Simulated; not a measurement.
# Soft modes of Au₂S

Au₂S in the cubic space group Fm3̄m, with a = 6.217 Å. Frequencies computed with PBE from force constants that density-functional perturbation theory gave on 4 × 4 × 4 wavevectors (a plane-wave cutoff of 420 eV and 12 × 12 × 12 k-points), at the computed lattice constants.

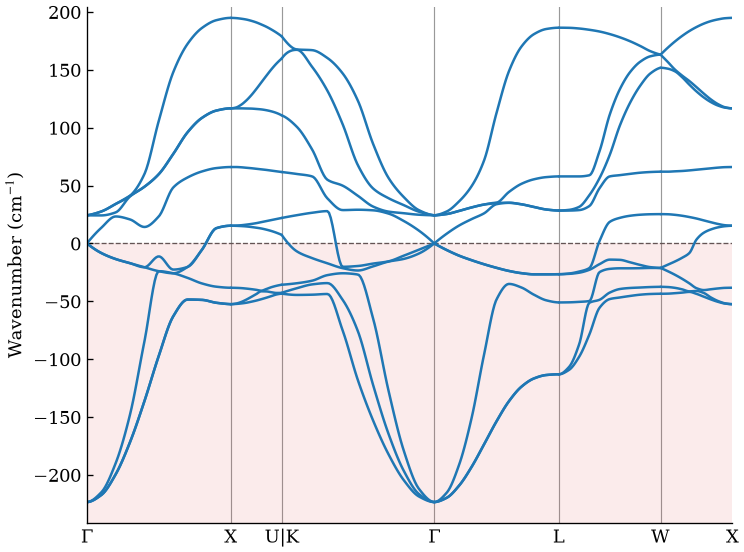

Imaginary frequencies are drawn below zero, as usual. Five branches dip below zero; the softest mode has 224i cm⁻¹, at Γ. A static lattice of this kind isn't a minimum of the energy with PBE: displacing the atoms along the softest mode lowers it. Interpolated over the whole Brillouin zone, roughly 48 % of the modes are imaginary. Whether the structure survives at higher temperature isn't settled by this: that takes anharmonic calculations.

The structure was drawn up for calculations; no measured crystal of this kind stands behind it.

Measured cost: 15 min on 4 threads of Arm Neoverse V1, shared host (DFPT phonons, PBE, Au2S, 3 atoms, k-mesh 12×12×12, cutoff 420 eV, q-mesh 4×4×4).
